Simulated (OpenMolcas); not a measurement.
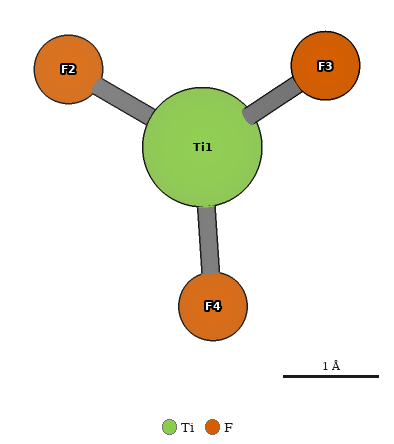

Figure 1. The input geometry (ball-and-stick view, seen at a tilt; atoms are numbered from 1 in the order of the input). Sticks mark near contacts.

# Single-point calculation, with input and output: TiF3 (part 1 of 2)

System: TiF3, multiplicity 4.
Method: NEVPT2/ANO-R1, sfX2C (OpenMolcas 26.06).

The geometry is that of the parent species in another charge or spin state. The geometry comes from this level: GFN2-xTB.

### Input
```
&GATEWAY
Coord
geom.xyz
Basis
ANO-R1
Group
NoSym
RICD
&SEWARD
&RASSCF
FileOrb
$CurrDir/step2.RasOrb
Spin
4
Nactel
5 0 0
Inactive
22
Ras2
8
OrbListing
Few
OrbAppear
Compact
&CASPT2
SC-NEVPT2
```

### File geom.xyz
```
4

Ti     0.000040     0.000040    -0.000230
F      1.692990    -0.024400     0.011610
F     -0.825510     1.478230    -0.015120
F     -0.867520    -1.453870     0.003740
```

Command:
```bash
export MOLCAS_MEM=1860
pymolcas step8.inp > step8.log
```

### The program's output
```
--- Start Module: gateway ---

                                              &GATEWAY

                       available to each process: 1.9 GB of memory, 1 thread

++    Symmetry information:
      ---------------------

                    Character Table for C1

                             E
                    a        1  x, y, xy, Rz, z, xz, Ry, yz, Rx, I
--

++    Basis set information:
      ----------------------

      Basis set label: TI.ANO-R...5S4P3D1F.

      Electronic valence basis set:
      ------------------
      Associated Effective Charge  22.000000 au
      Associated Actual Charge     22.000000 au
      Nuclear Model: Finite nucleus - Gaussian distribution
        Gaussian exponent, Xi/bohr**(-2):  3.22631E+08

      Shell  nPrim  nBasis  Cartesian Spherical Contaminant
         s      19       5        X
         p      12       4        X
         d       8       3                 X
         f       5       1                 X

      Basis set label: F.ANO-R...3S2P1D.

      Electronic valence basis set:
      ------------------
      Associated Effective Charge   9.000000 au
      Associated Actual Charge      9.000000 au
      Nuclear Model: Finite nucleus - Gaussian distribution
        Gaussian exponent, Xi/bohr**(-2):  5.35469E+08

      Shell  nPrim  nBasis  Cartesian Spherical Contaminant
         s      13       3        X
         p       8       2        X
         d       4       1                 X
--

++    Molecular structure info:
      -------------------------

                    ************************************************
                    **** Cartesian Coordinates / bohr, angstrom ****
                    ************************************************

     Center  Label                x              y              z                     x              y              z
        1      TI1              0.000076       0.000076      -0.000435              0.000040       0.000040      -0.000230
        2      F2               3.199287      -0.046109       0.021940              1.692990      -0.024400       0.011610
        3      F3              -1.559988       2.793450      -0.028573             -0.825510       1.478230      -0.015120
        4      F4              -1.639375      -2.747416       0.007068             -0.867520      -1.453870       0.003740

                    ***************************************
                    *    InterNuclear Distances / bohr    *
                    ***************************************

               1 TI1           2 F2            3 F3            4 F4
    1 TI1      0.000000
    2 F2       3.199623        0.000000
    3 F3       3.199614        5.542233        0.000000
    4 F4       3.199463        5.541655        5.541549        0.000000

                    *******************************************
                    *    InterNuclear Distances / angstrom    *
                    *******************************************

               1 TI1           2 F2            3 F3            4 F4
    1 TI1      0.000000
    2 F2       1.693168        0.000000
    3 F3       1.693163        2.932823        0.000000
    4 F4       1.693083        2.932517        2.932462        0.000000
--

            Nuclear Potential Energy            229.49859729 au

--- Stop Module: gateway /rc=_RC_ALL_IS_WELL_ ---
--- Module gateway spent 1 second ---

--- Start Module: seward ---

                                              &SEWARD

                       available to each process: 1.9 GB of memory, 1 thread

               SEWARD will generate:
                  Multipole Moment integrals up to order  2
                  Kinetic Energy integrals
                  Nuclear Attraction integrals (finite nuclei - Gaussian type)
                  One-Electron Hamiltonian integrals
                  Velocity integrals
                  Relativistic X2C integrals
                  Orbital angular momentum around (  0.0000   0.0000  -0.0001 )
                  Velocity quadrupole around (  0.0000   0.0000  -0.0001 )
                  Atomic mean-field integrals
                  RI decomposed two-electron repulsion integrals stored Cholesky style
                   - acCD auxiliary basis
                   - CD Threshold:   1.00E-04

                   Integrals are discarded if absolute value <: 1.00E-14
                   Integral cutoff threshold is set to       <: 1.00E-16

            Nuclear Potential Energy            229.49859729 au

      Basis set specifications :
      Symmetry species         a
      Basis functions           81

--- Stop Module: seward /rc=_RC_ALL_IS_WELL_ ---
--- Module seward spent 2 seconds ---

--- Start Module: rasscf ---

                                              &RASSCF

                       available to each process: 1.9 GB of memory, 1 thread

      Header of the ONEINT file:
      --------------------------

      OrdInt status: non-squared

      Cartesian coordinates in angstrom:
      -----------------------------------------------------
      No.  Label        X            Y            Z
      -----------------------------------------------------
       1   TI1        0.00004000   0.00004000  -0.00023000
       2   F2         1.69299000  -0.02440000   0.01161000
       3   F3        -0.82551000   1.47823000  -0.01512000
       4   F4        -0.86752000  -1.45387000   0.00374000
      -----------------------------------------------------
      Nuclear repulsion energy =  229.49859729

++    Wave function specifications:
      -----------------------------

      Number of closed shell electrons          44
      Number of electrons in active shells       5
      Max number of holes in RAS1 space          0
      Max nr of electrons in RAS3 space          0
      Number of inactive orbitals               22
      Number of active orbitals                  8
      Number of secondary orbitals              51
      Spin quantum number                      1.5
      State symmetry                             1
--

++    Orbital specifications:
      -----------------------

      Symmetry species                           1
                                                 a
      Frozen orbitals                            0
      Inactive orbitals                         22
      Active orbitals                            8
      RAS1 orbitals                              0
      RAS2 orbitals                              8
      RAS3 orbitals                              0
      Secondary orbitals                        51
      Deleted orbitals                           0
      Number of basis functions                 81
--

++    CI expansion specifications:
      ----------------------------

      Number of CSFs                           504
      Number of determinants                   560
      Number of root(s) required                 1
      Root chosen for geometry opt.              1
      CI root used                               1

      highest root included in the CI            1
      max. size of the explicit Hamiltonian    200
--

++    Optimization specifications:
      ----------------------------

      RASSCF algorithm: LK RI/DF
      Maximum number of macro iterations       200
      Maximum number of SX iterations          100
      Threshold for RASSCF energy            1.000E-08
      Threshold for max MO rotation          1.000E-01
      Threshold for max BLB element          1.000E-04
      Level shift parameter                  5.000E-01
      Make Quasi-Newton update
--

      The MO-coefficients are taken from the file:
      step2.RasOrb
      Title: RASSCF average (pseudo-natural) orbitals

      Total molecular charge    0.00

      ************************************************************************************************************************
      *                                            Wave function control section                                             *
      ************************************************************************************************************************

                                         RASSCF iterations: Energy and convergence statistics
                                         ----------------------------------------------------

          iter iter root      energy       change     param      element    value   shift minimum  type update hh:mm:ss
 Nr of preliminary CI iterations:   3
      Total energies have been shifted. Add                -1000.00 au
        1   1   35    1  -151.38583985    0.00E+00   1.17E-01*  16  49 1 -1.04E-01*  0.51   0.00    SX    NO    0:00:00
        2   4   21    1  -151.40529176   -1.95E-02*  9.40E-02   23  54 1 -1.82E-02*  0.46   0.00    SX    NO    0:00:00
        3   4   22    1  -151.40881213   -3.52E-03* -1.58E-01*  16  32 1 -9.84E-03*  0.46   0.00    SX    NO    0:00:00
        4   4   16    1  -151.41267063   -3.86E-03*  1.73E-01*  23  40 1 -5.44E-03*  0.46   0.00    SX    NO    0:00:00
        5   4   18    1  -151.41598591   -3.32E-03*  2.35E-01*  23  40 1 -7.34E-03*  0.46   2.40    QN   YES    0:00:00
        6   4   20    1  -151.41948859   -3.50E-03* -9.85E-02   23  40 1 -9.69E-03*  0.46   1.39    QN   YES    0:00:00
        7   3   19    1  -151.42038601   -8.97E-04* -1.41E-01*  24  46 1 -8.14E-03*  0.46   1.62    QN   YES    0:00:00
        8   5   22    1  -151.42136434   -9.78E-04* -2.28E-01*  24  46 1 -6.76E-03*  0.45   2.50    QN   YES    0:00:00
        9   4   20    1  -151.42220385   -8.40E-04*  6.05E-02   23  54 1  5.44E-03*  0.45   0.87    QN   YES    0:00:00
       10   4   20    1  -151.42263125   -4.27E-04*  1.76E-01*  23  54 1  6.89E-03*  0.45   2.50    SX   YES    0:00:00
       11   4   20    1  -151.42453648   -1.91E-03*  2.30E-01*  23  54 1  6.65E-03*  0.45   2.50    QN   YES    0:00:00
       12   4   18    1  -151.42703556   -2.50E-03*  1.39E-01*  23  54 1  4.27E-03*  0.45   2.17    LS   YES    0:00:00
       13   3   18    1  -151.42797683   -9.41E-04*  1.02E-01*  23  58 1  4.56E-03*  0.45   2.15    LS   YES    0:00:00
       14   3   18    1  -151.42832696   -3.50E-04* -9.82E-02   23  58 1  5.00E-03*  0.45   1.58    QN   YES    0:00:00
       15   4   18    1  -151.42871093   -3.84E-04* -1.01E-01*  23  40 1  2.82E-03*  0.45   2.50    LS   YES    0:00:00
       16   4   18    1  -151.42892363   -2.13E-04* -4.51E-02   23  31 1 -3.13E-03*  0.44   1.53    QN   YES    0:00:00
       17   4   17    1  -151.42916901   -2.45E-04* -4.56E-02   23  31 1 -2.68E-03*  0.44   2.26    LS   YES    0:00:00
       18   3   17    1  -151.42927945   -1.10E-04* -2.37E-02   23  58 1 -4.17E-03*  0.44   1.26    QN   YES    0:00:00
       19   3   16    1  -151.42941093   -1.31E-04* -2.79E-02   23  58 1 -2.97E-03*  0.44   2.36    LS   YES    0:00:00
       20   3   16    1  -151.42947618   -6.53E-05* -1.53E-02   23  40 1 -1.71E-03*  0.44   1.17    QN   YES    0:00:00
       21   4   16    1  -151.42952913   -5.29E-05* -1.10E-02   13  29 1  1.20E-03*  0.44   1.76    LS   YES    0:00:00
       22   3   16    1  -151.42954158   -1.25E-05* -7.14E-03   23  58 1  1.42E-03*  0.45   1.07    QN   YES    0:00:00
       23   4   15    1  -151.42955492   -1.33E-05* -5.28E-03   23  58 1  1.03E-03*  0.45   1.44    QN   YES    0:00:00
       24   3   15    1  -151.42955845   -3.53E-06*  1.71E-03   23  46 1 -4.11E-04*  0.45   1.01    QN   YES    0:00:00
       25   3   15    1  -151.42955715    1.30E-06* -1.21E-02   13  29 1  4.97E-04*  0.45  -0.50    SX   YES    0:00:00
       26   4   14    1  -151.42956969   -1.25E-05* -1.72E-02   13  29 1  4.21E-04*  0.45   2.50    LS   YES    0:00:00
       27   3   14    1  -151.42958066   -1.10E-05* -2.55E-02   24  46 1 -5.51E-04*  0.45   1.83    QN   YES    0:00:00
       28   4   14    1  -151.42959090   -1.02E-05*  1.39E-02   23  46 1 -3.03E-04*  0.44   1.54    QN   YES    0:00:00
       29   4   14    1  -151.42959661   -5.72E-06*  1.12E-02   23  31 1 -2.94E-04*  0.44   1.99    QN   YES    0:00:00
       30   4   14    1  -151.42960323   -6.62E-06*  1.67E-02   23  58 1 -3.32E-04*  0.44   1.97    QN   YES    0:00:00
       31   4   14    1  -151.42961125   -8.02E-06*  2.77E-02   24  46 1  4.11E-04*  0.44   2.34    QN   YES    0:00:00
       32   5   14    1  -151.42962300   -1.18E-05*  3.60E-02   24  52 1 -4.38E-04*  0.44   2.50    LS   YES    0:00:00
       33   5   15    1  -151.42962999   -6.98E-06* -2.69E-02   23  46 1  7.77E-04*  0.44   1.38    QN   YES    0:00:00
       34   6   15    1  -151.42964287   -1.29E-05* -1.12E-01*  23  46 1  8.56E-04*  0.44   2.50    QN   YES    0:00:00
       35   5   15    1  -151.42968500   -4.21E-05* -4.94E-02   23  46 1  1.23E-03*  0.44   1.29    QN   YES    0:00:00
       36   5   15    1  -151.42970113   -1.61E-05* -1.36E-02   23  46 1  1.07E-03*  0.44   1.27    QN   YES    0:00:00
       37   4   14    1  -151.42971402   -1.29E-05*  2.31E-02   24  46 1 -4.79E-04*  0.44   1.07    QN   YES    0:00:00
       38   4   14    1  -151.42972038   -6.36E-06* -9.16E-03   25  46 1  3.78E-04*  0.44   1.61    QN   YES    0:00:00
       39   4   14    1  -151.42972459   -4.22E-06* -3.16E-03   25  46 1  2.84E-04*  0.44   1.35    QN   YES    0:00:00
       40   4   14    1  -151.42972623   -1.64E-06* -4.83E-03   27  43 1  3.15E-04*  0.44   2.23    QN   YES    0:00:00
       41   5   14    1  -151.42972867   -2.44E-06*  3.50E-03   27  43 1  3.09E-04*  0.44   1.68    QN   YES    0:00:00
       42   4   14    1  -151.42973061   -1.94E-06* -3.92E-03    2  24 1  3.04E-04*  0.44   1.80    QN   YES    0:00:00
       43   4   14    1  -151.42973215   -1.53E-06* -2.65E-03    2  24 1  2.73E-04*  0.44   1.60    QN   YES    0:00:00
       44   4   13    1  -151.42973311   -9.64E-07*  2.25E-03   13  24 1 -1.83E-04*  0.44   1.78    QN   YES    0:00:00
       45   5   12    1  -151.42973393   -8.19E-07* -2.14E-03   13  24 1 -1.74E-04*  0.44   1.79    QN   YES    0:00:00
       46   5   13    1  -151.42973462   -6.91E-07* -1.55E-03   13  24 1 -1.47E-04*  0.44   1.74    QN   YES    0:00:00
       47   5   12    1  -151.42973513   -5.05E-07*  1.35E-03   13  24 1 -1.11E-04*  0.44   1.60    QN   YES    0:00:00
       48   5   12    1  -151.42973542   -2.97E-07* -6.54E-04   13  24 1 -7.96E-05   0.44   1.51    QN   YES    0:00:00
       49   4   11    1  -151.42973558   -1.58E-07* -7.08E-04    2  24 1  8.82E-05   0.44   1.48    QN   YES    0:00:00
       50   4   11    1  -151.42973566   -8.35E-08* -7.20E-04    2  24 1  7.69E-05   0.44   1.48    QN   YES    0:00:00
       51   4   10    1  -151.42973570   -4.07E-08* -4.12E-04    2  24 1  4.42E-05   0.44   1.44    QN   YES    0:00:00
       52   4    9    1  -151.42973572   -1.67E-08* -2.40E-04   13  24 1 -2.38E-05   0.44   1.40    QN   YES    0:00:00
       53   3    9    1  -151.42973573   -6.61E-09   2.42E-04   13  24 1 -1.54E-05   0.44   1.33    QN   YES    0:00:00
      Convergence after 53 iterations
       54   3    9    1  -151.42973573   -2.50E-09   2.42E-04   13  24 1 -1.15E-05   0.44   1.33    QN   YES    0:00:00

      ************************************************************************************************************************
                                                      Wave function printout:
                       occupation of active orbitals, and spin coupling of open shells (u,d: Spin up or down)
      ************************************************************************************************************************

      Note: transformation to natural orbitals
      has been made, which may change the order of the CSFs.

      printout of CI-coefficients larger than  0.05 for root  1
      energy=   -1151.429736
      conf/sym  11111111     Coeff  Weight
             5  2uu0u000   0.99390 0.98783
            18  2u0u0u00  -0.07477 0.00559

      Natural orbitals and occupation numbers for root  1
      sym 1:   1.991208   0.997670   0.993594   0.006547   0.993484   0.006414   0.008148   0.002934

      ************************************************************************************************************************
      *                                                    Final results                                                     *
      ************************************************************************************************************************
```

Timing: the OpenMolcas run behind this (4 atoms in its input) took 20 s on one thread of Arm Neoverse V2. The host was shared with other jobs.
